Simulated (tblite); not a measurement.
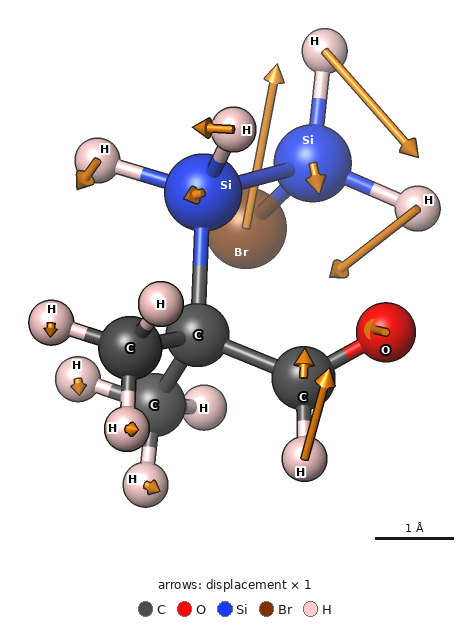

This is a relaxation of C$_{4}$H$_{11}$BrOSi$_{2}$. The starting structure is drawn; orange arrows show the displacements, at their true length. The two geometries are superimposed by the best rigid fit.

A ball-and-stick model, seen from a free direction.

These are results of GFN2-xTB geometry optimisation, gas phase in tblite 0.8.0, not measurements. 

What did the optimiser do to the structure, and how much energy did it gain?

The atom that moves furthest after the best rigid fit is the Br atom (2.27 Å). Largest moves by element: Br 2.27 Å, H 2.02 Å, O 0.85 Å, Si 0.44 Å, C 0.42 Å. Some distances before and after: O–Si 3.493 → 2.448 Å, C–C 1.527 → 1.466 Å, Br–Si 2.223 → 2.268 Å, H–Si 1.494 → 1.458 Å. Among the angles between lasting bonds that change: C–Si–Si 113.1° → 101.8°, Si–Si–H 109.9° → 120.4°, C–C–Si 112.4° → 102.1°. Among other motions, groups turn about C–C by about 50°. The energy falls by 35.6 kJ/mol in 221 geometry steps. Cost: 6.3 s on 1 thread of Intel(R) Xeon(R) Processor @ 2.50GHz, with other jobs on the host.
